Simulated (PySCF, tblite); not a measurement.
# C6H13BSe: geometry, infrared bands and NMR shifts

Aim: predict the infrared bands and NMR shifts of C6H13BSe (`CC1(C)BCC[Se]C1`).

Programs: tblite 0.8.0 and PySCF 2.14.0, with density-fitted response routines of our own. Each step states its level of theory. These are calculated values for one molecule in the gas phase, unless marked as measured. Atoms count from 0, in the outputs and in this text.

## Step 1: The molecule as given

21 atoms, charge 0, multiplicity 1; geometry from: force field or distance geometry start.

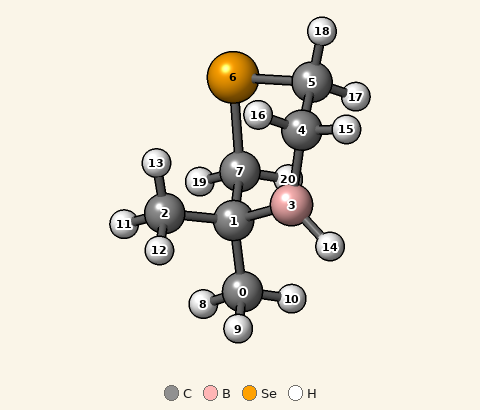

As it starts; carbon grey, boron pink, selenium orange, hydrogen white, atoms numbered; sticks join atoms by distance.

## Step 2: Optimising the geometry with GFN2-xTB

What the job is given:

```
{"job": {"kind": "relax", "xc": "GFN2-xTB", "basis": "xTB"}, "charge": 0, "multiplicity": 1}
C     -1.749900     1.222900     0.626300
C     -0.748600     0.146800     0.203700
C     -1.502300    -1.065600    -0.365000
B      0.242900     0.759600    -0.915000
C      1.538900    -0.059100    -1.354200
C      2.405600    -0.414500    -0.161500
Se     1.466900    -1.608400     1.061200
C      0.083500    -0.274700     1.460800
H     -2.447000     0.830500     1.403600
H     -2.370800     1.553700    -0.239600
H     -1.243200     2.113700     1.046100
H     -2.190600    -1.501500     0.400500
H     -2.136700    -0.748800    -1.227100
H     -0.816900    -1.861800    -0.714300
H      0.082400     1.861700    -1.306300
H      2.122300     0.571600    -2.054000
H      1.232200    -0.979800    -1.887900
H      2.724300     0.498900     0.382900
H      3.324300    -0.930300    -0.509000
H     -0.593100    -0.711500     2.231200
H      0.567000     0.613600     1.917300
```

Run with:

```console
$ OMP_NUM_THREADS=1 python probes_run.py task.json out
```

The driver reads the jobs from task.json and runs them one after another.

The program printed:

```text
step      E/eV     max force
  0    -649.33540    1.107
  1    -649.43425    0.437
  2    -649.46539    0.364
  3    -649.47794    0.265
  4    -649.48424    0.131
  5    -649.48720    0.117
  6    -649.49103    0.136
  7    -649.49394    0.137
  8    -649.49625    0.113
  9    -649.49806    0.083
 10    -649.49981    0.119
 11    -649.50158    0.128
 12    -649.50344    0.157
 13    -649.50535    0.127
 14    -649.50723    0.132
 15    -649.50886    0.110
 16    -649.51028    0.109
 17    -649.51160    0.112
 18    -649.51280    0.078
 19    -649.51384    0.083
 20    -649.51486    0.087
 21    -649.51604    0.097
 22    -649.51750    0.082
 23    -649.51911    0.109
 24    -649.52070    0.114
 25    -649.52234    0.123
 26    -649.52424    0.127
 27    -649.52637    0.124
 28    -649.52841    0.112
 29    -649.53022    0.097
 30    -649.53189    0.108
 31    -649.53344    0.089
 32    -649.53462    0.080
 33    -649.53537    0.046
 34    -649.53593    0.047
 35    -649.53651    0.059
 36    -649.53709    0.062
 37    -649.53766    0.093
 38    -649.53816    0.052
 39    -649.53877    0.053
 40    -649.53925    0.075
 41    -649.54033    0.103
 42    -649.54148    0.113
 43    -649.54276    0.107
 44    -649.54381    0.067
 45    -649.54473    0.079
 46    -649.54577    0.081
 47    -649.54708    0.089
 48    -649.54846    0.085
 49    -649.54973    0.085
 50    -649.55089    0.094
 51    -649.55208    0.089
 52    -649.55335    0.099
 53    -649.55434    0.090
 54    -649.55479    0.085
 55    -649.55536    0.048
 56    -649.55573    0.042
 57    -649.55618    0.037
 58    -649.55653    0.045
 59    -649.55684    0.041
 60    -649.55712    0.037
 61    -649.55754    0.042
 62    -649.55806    0.058
 63    -649.55860    0.064
 64    -649.55903    0.053
 65    -649.55936    0.039
 66    -649.55967    0.039
 67    -649.56000    0.051
 68    -649.56034    0.051
 69    -649.56065    0.034
 70    -649.56093    0.036
 71    -649.56118    0.045
 72    -649.56137    0.033
 73    -649.56149    0.021
 74    -649.56157    0.019
 75    -649.56165    0.027
 76    -649.56174    0.028
 77    -649.56185    0.020
 78    -649.56197    0.023
 79    -649.56209    0.023
 80    -649.56221    0.025
 81    -649.56232    0.025
 82    -649.56242    0.022
 83    -649.56251    0.019
 84    -649.56258    0.019
 85    -649.56263    0.013
 86    -649.56267    0.011
 87    -649.56269    0.007
```

The steps of the relaxation: (not every step is listed)

```tsv
step	energy from step 0 (eV)	largest force (eV/Å)
0	0.0000	1.1071
1	-0.0988	0.4369
2	-0.1300	0.3638
3	-0.1425	0.2649
4	-0.1488	0.1306
5	-0.1518	0.1171
6	-0.1556	0.1360
7	-0.1585	0.1366
8	-0.1608	0.1129
15	-0.1735	0.1095
22	-0.1821	0.0816
29	-0.1948	0.0965
36	-0.2017	0.0620
43	-0.2074	0.1070
50	-0.2155	0.0936
57	-0.2208	0.0370
64	-0.2236	0.0528
71	-0.2258	0.0451
78	-0.2266	0.0233
82	-0.2270	0.0220
83	-0.2271	0.0191
84	-0.2272	0.0185
85	-0.2272	0.0135
86	-0.2273	0.0109
87	-0.2273	0.0070
```

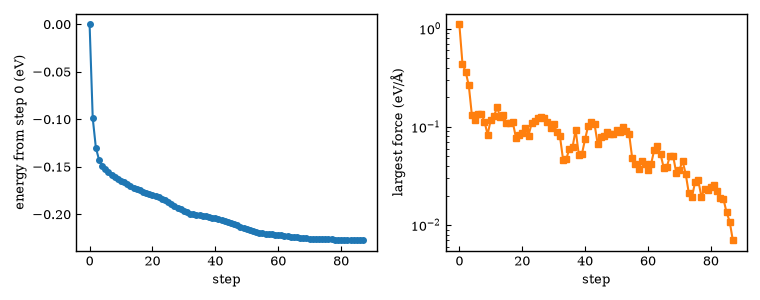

Energy and largest force along the relaxation.

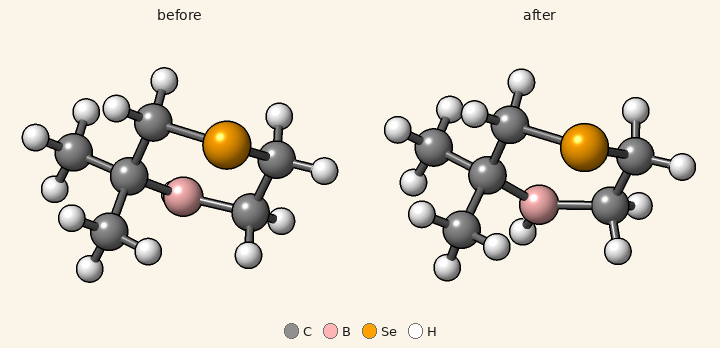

Before and after, at one scale.

Distances of close pairs at the start and the end, largest changes first:

```tsv
bond	before (Å)	after (Å)	change (Å)
C1–C7	1.565	1.531	-0.035
C2–H12	1.116	1.087	-0.029
C2–H11	1.118	1.089	-0.029
C0–H9	1.116	1.087	-0.029
C0–H8	1.115	1.090	-0.026
C1–B3	1.616	1.590	-0.025
C7–H19	1.114	1.093	-0.022
B3–C4	1.595	1.573	-0.022
```

The end geometry stands in the next job.

## Step 3: Infrared spectrum with GFN2-xTB

What the job is given:

```
{"job": {"kind": "ir", "xc": "GFN2-xTB", "basis": "xTB"}, "charge": 0, "multiplicity": 1}
C     -1.668851     1.263902     0.681762
C     -0.728195     0.145601     0.201103
C     -1.595914    -1.014717    -0.326849
B      0.158742     0.607386    -1.035636
C      1.622374     0.099502    -1.307538
C      2.449576    -0.386774    -0.122988
Se     1.454215    -1.649319     1.004967
C      0.049040    -0.343937     1.425541
H     -2.303809     0.909685     1.493190
H     -2.306130     1.596083    -0.133902
H     -1.100459     2.119834     1.040611
H     -2.324081    -1.305258     0.429266
H     -2.130301    -0.723644    -1.228047
H     -0.974419    -1.878658    -0.555508
H     -0.348131     1.279045    -1.852194
H      2.212935     0.843694    -1.851046
H      1.500861    -0.735286    -2.010536
H      2.737164     0.445975     0.523152
H      3.353162    -0.907035    -0.446591
H     -0.614703    -0.836369     2.140254
H      0.548003     0.487232     1.930519
```

The program printed:

```text
mode    cm-1     km/mol
  1      70.2      1.94
  2     123.5      2.16
  3     194.2      0.76
  4     198.9      1.04
  5     234.9      0.01
  6     249.9      0.93
  7     258.3      0.51
  8     283.5      0.10
  9     307.7      0.28
 10     380.8      1.76
 11     404.7      0.27
 12     483.7      0.71
 13     536.5      5.66
 14     622.2      9.34
 15     670.0     20.13
 16     730.9     20.92
 17     780.4     53.02
 18     824.2     63.35
 19     856.5      6.80
 20     881.5      4.06
 21     928.6     10.21
 22     963.7      1.58
 23     968.8      9.74
 24    1012.5      4.90
 25    1046.7     12.52
 26    1066.8      8.61
 27    1082.5      4.56
 28    1120.9     62.48
 29    1148.4      0.93
 30    1177.9     24.20
 31    1204.9      5.13
 32    1227.7     15.35
 33    1237.8     38.22
 34    1268.3     39.21
 35    1300.6     17.84
 36    1398.2      3.96
 37    1415.6      2.73
 38    1434.1      2.36
 39    1437.7      6.33
 40    1445.6      5.11
 41    1489.2      0.94
 42    1493.9      2.47
 43    1504.1      3.92
 44    1508.4      3.32
 45    2625.8    139.87
 46    2908.6     17.42
 47    2936.5     15.88
 48    2945.0     46.44
 49    2948.0     19.55
 50    2952.2     39.94
 51    2963.7     33.07
 52    3003.9      0.45
 53    3008.0     73.05
 54    3019.3     30.83
 55    3024.5     30.21
 56    3034.0     21.00
 57    3039.8     52.13
```

Which atoms move in the most intense modes:

```tsv
cm⁻¹	km/mol	atoms
780	53.0	B3 21 %, H18 11 %
824	63.4	B3 17 %, H19 15 %, C7 15 %, H20 14 %
1121	62.5	B3 21 %, H14 13 %
2626	139.9	H14 92 %
2945	46.4	H17 78 %
2952	39.9	H19 73 %
3008	73.0	H8 46 %, H11 45 %
3040	52.1	H9 80 %
```

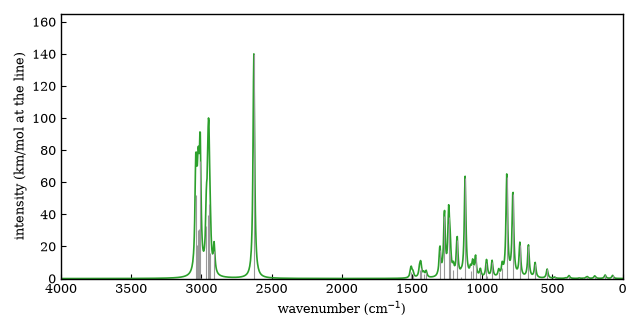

The infrared spectrum from these modes, unscaled. Lines are broadened to a width of 14 cm⁻¹ (Lorentzian).

## Step 4: Shielding tensors: PBE0/pcSseg-1

Settings changed since step 3:

```diff
@@ -1,2 +1,2 @@
-{"job": {"kind": "ir", "xc": "GFN2-xTB", "basis": "xTB"}, "charge": 0, "multiplicity": 1}
+{"job": {"kind": "nmr", "xc": "PBE0", "basis": "pcSseg-1"}, "charge": 0, "multiplicity": 1}
 C     -1.668851     1.263902     0.681762
```

Method: GIAO PBE0/pcSseg-1 NMR shielding, non-relativistic, gas phase.

The program printed:

```text
coarse grid: 75728 points
cycle   1  E = -2661.9038774788  dE = -2.782e-01  |g| = 7.686e-01  |ddm| = 4.132e+00
cycle   2  E = -2661.8957014286  dE =  8.176e-03  |g| = 6.035e-01  |ddm| = 8.479e-01
cycle   3  E = -2661.9543148166  dE = -5.861e-02  |g| = 1.700e-01  |ddm| = 6.540e-01
cycle   4  E = -2661.9614321484  dE = -7.117e-03  |g| = 4.280e-02  |ddm| = 2.422e-01
cycle   5  E = -2661.9618941870  dE = -4.620e-04  |g| = 1.098e-02  |ddm| = 4.975e-02
cycle   6  E = -2661.9619218546  dE = -2.767e-05  |g| = 1.535e-03  |ddm| = 1.078e-02
cycle   7  E = -2661.9619222684  dE = -4.138e-07  |g| = 8.167e-04  |ddm| = 2.198e-03
final grid: 161368 points
cycle   8  E = -2661.9619750198  dE = -5.795e-08  |g| = 1.096e-03  |ddm| = 3.774e-03
cycle   9  E = -2661.9619746829  dE =  3.369e-07  |g| = 1.572e-03  |ddm| = 2.438e-03
cycle  10  E = -2661.9619753303  dE = -6.474e-07  |g| = 1.057e-04  |ddm| = 1.484e-03
cycle  11  E = -2661.9619753330  dE = -2.665e-09  |g| = 1.376e-05  |ddm| = 1.058e-04
cycle  12  E = -2661.9619753330  dE = -4.547e-11  |g| = 6.141e-06  |ddm| = 2.604e-05
converged SCF energy = -2661.9619753330

GIAO shielding tensors (ppm)
atom      isotropic    diamagn.    paramagn.     s11        s22        s33       span
  0 C      156.522     246.156     -89.633    133.492    150.032    186.043     52.551
  1 C      154.092     245.759     -91.668    141.785    145.322    175.168     33.383
  2 C      163.927     247.900     -83.973    149.604    155.361    186.817     37.213
  3 B       13.633     189.358    -175.726    -62.656    -12.437    115.990    178.646
  4 C      154.719     250.795     -96.076    132.267    153.323    178.566     46.299
  5 C      155.392     246.505     -91.113    142.624    150.644    172.908     30.284
  6 Se    1639.934    2998.744   -1358.810   1274.933   1628.797   2016.071    741.138
  7 C      140.680     246.627    -105.947    121.789    140.281    159.971     38.182
  8 H       30.950      30.468       0.481     27.260     28.942     36.647      9.387
  9 H       30.199      30.113       0.086     25.771     27.491     37.335     11.564
 10 H       30.536      30.284       0.252     26.044     28.229     37.336     11.292
 11 H       31.175      30.964       0.211     27.768     28.335     37.422      9.653
 12 H       30.967      30.645       0.322     26.778     28.142     37.981     11.203
 13 H       29.731      30.474      -0.743     23.213     31.642     34.338     11.124
 14 H       24.263      31.229      -6.966     18.937     26.479     27.373      8.435
 15 H       29.242      29.426      -0.184     23.423     27.403     36.898     13.475
 16 H       30.300      29.874       0.427     26.343     28.605     35.953      9.609
 17 H       28.911      29.990      -1.079     22.887     27.747     36.100     13.213
 18 H       29.198      29.207      -0.009     22.618     27.138     37.839     15.222
 19 H       29.612      31.801      -2.189     23.835     29.142     35.859     12.024
 20 H       28.730      31.489      -2.758     21.589     30.057     34.545     12.956
```

It took 1.8 min on 1 thread of Arm Neoverse N1, shared host; peak memory 1 GiB.

Shifts follow as δ = σ(reference) − σ, with reference shieldings (ppm) from runs at the same level and on the same kind of geometry: 1H TMS 31.72, 13C TMS 186.9, 11B BF3·OEt2 100.1, 77Se Me2Se 1758. The references are single molecules in the gas phase. Atoms listed in one row are averaged.

```tsv
atoms	environment	σ (ppm)	δ (ppm)
C7	sp3 CH2 bonded to Se	140.7	46.2
C1	fully substituted sp3 carbon bonded to B	154.1	32.8
C4	sp3 CH2 bonded to B	154.7	32.2
C5	sp3 CH2 bonded to Se	155.4	31.5
C0, C2	methyl carbon	160.2	26.7
H14	hydrogen on a boron bonded to 2 C, in a 6-membered ring	24.26	7.45
H17, H18	hydrogen on an sp3 CH2 bonded to Se	29.05	2.66
H19, H20	hydrogen on an sp3 CH2 bonded to Se	29.17	2.55
H15, H16	hydrogen on an sp3 CH2 bonded to B	29.77	1.95
H8, H9, H10, H11, H12, H13	hydrogen on a methyl carbon	30.59	1.12
B3	boron bonded to 2 C, H, in a 6-membered ring	13.6	86.4
Se6	selenium bonded to 2 C, in a 6-membered ring	1640	118
```

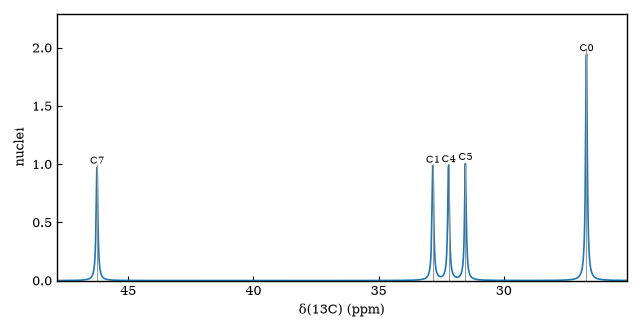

13C lines at the computed shifts, without couplings. Lines are broadened to a width of 0.08 ppm (Lorentzian).

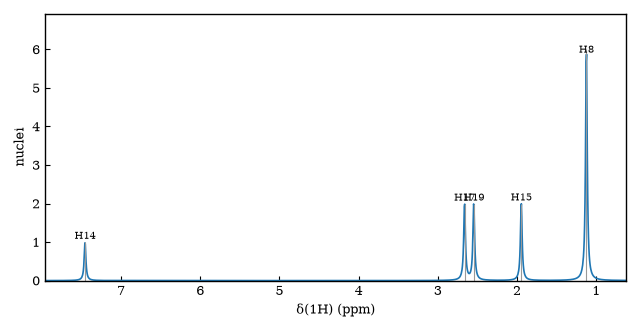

1H lines at the computed shifts, without couplings. Lines are broadened to a width of 0.03 ppm (Lorentzian).

Charges from the same density, by scheme (e):

```tsv
atoms	Mulliken	IAO	Hirshfeld	ESP fit
C0, C2	-0.17	-0.40	-0.12	-0.40
C1	-0.68	-0.09	-0.05	0.69
B3	0.46	0.19	0.18	0.21
C4	-0.44	-0.41	-0.15	0.04
C5	-0.27	-0.36	-0.09	-0.36
Se6	-0.11	0.09	0.03	-0.15
C7	-0.18	-0.36	-0.09	-0.57
```

ESP fit charges:

C0 -0.60; C1 0.69; C2 -0.20; B3 0.21; C4 0.04; C5 -0.36; Se6 -0.15; C7 -0.57; H8 0.11; H9 0.12; H10 0.12; H11 0.05; H12 0.02; H13 0.01; H14 -0.18; H15 0.00; H16 0.02; H17 0.13; H18 0.18; H19 0.21; H20 0.15

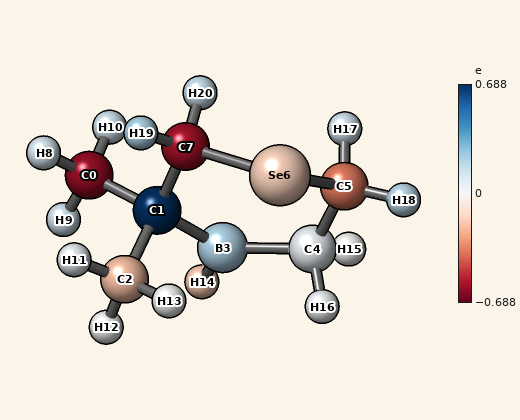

ESP fit charges, as colours on the atoms.

Mayer bond orders: C0–C1 1.03, C1–C2 1.00, C1–B3 0.90, B3–C4 1.00, C4–C5 1.02, C5–Se6 1.03, Se6–C7 1.03, C7–C1 0.97.

Ring of atoms C1, B3, C4, C5, Se6, C7: NICS(0) 0.3, NICS(1) -1.5, NICS(1)zz 4.4 ppm (means of both faces).

## Step 5: What came out

| quantity | value |
| --- | --- |
| strongest single infrared mode (GFN2-xTB) | 2626 cm⁻¹, 140 km/mol |
| zero-point energy (GFN2-xTB) | 110.6 kcal/mol |
| 13C shifts against TMS (PBE0/pcSseg-1, means over atoms taken as alike) | 46.2, 32.8, 32.2, 31.5, 26.7 ppm |
| 1H shifts against TMS (PBE0/pcSseg-1, means over atoms taken as alike) | 7.45, 2.66, 2.55, 1.95, 1.12 ppm |
| 11B shifts against BF3·OEt2 (PBE0/pcSseg-1) | 86.4 ppm |
| 77Se shifts against Me2Se (PBE0/pcSseg-1) | 118 ppm |

What this shows: The optimisation took 87 steps and gained 0.227 eV; among the close pairs (by a distance rule), C1–C7 changed most, from 1.565 to 1.531 Å. All 57 modes are real, so the xTB geometry is a minimum. The strongest single mode, at 2626 cm⁻¹, moves mainly H14. GFN2-xTB is a fitted tight-binding method: band positions and strengths are rough. Its intensities can rank the bands wrongly. At PBE0/pcSseg-1: Shielding is most anisotropic at Se6 (span 741 ppm, paramagnetic term -1359 ppm). Spin-orbit coupling is left out, which matters for shieldings and couplings at and beside the heavy atoms.
